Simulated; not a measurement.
# HfC/ScN/HfC, plane by plane

A film of ScN between HfC on both sides, with empty space beyond the electrodes. The picture shows the structure after relaxing the atoms with PBE.

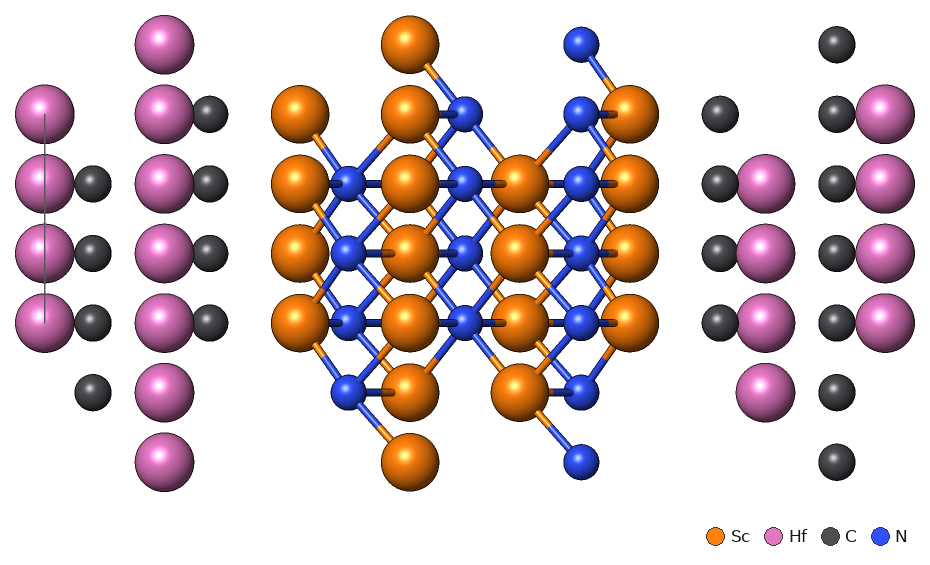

ScN has the rock-salt structure here. Left to right the picture shows four planes of HfC, seven planes that each hold Sc or N, and four planes of HfC. From its first to its last plane the ScN film measures 7.57 Å. On both sides the electrode's nearest plane stands 2.08 Å away. To share one net in the plane, the materials are stretched (+) or compressed (−) along the interface: HfC by −2.8 %.

```
plane  atoms  distance to the next (Å)
    1   1 Hf                      1.11
    2    1 C                      1.64
    3   1 Hf                      1.04
    4    1 C                      2.08
    5   1 Sc                      1.11
    6    1 N                      1.41
    7   1 Sc                      1.26
    8    1 N                      1.26
    9   1 Sc                      1.41
   10    1 N                      1.11
   11   1 Sc                      2.08
   12    1 C                      1.04
   13   1 Hf                      1.64
   14    1 C                      1.11
   15   1 Hf
```

Measured cost: 82 s on 4 threads of Arm Neoverse V2, shared host (relaxation of atoms, PBE, Hf4Sc4C4N3, 15 atoms, k-mesh 8×8×1, cutoff 420 eV).
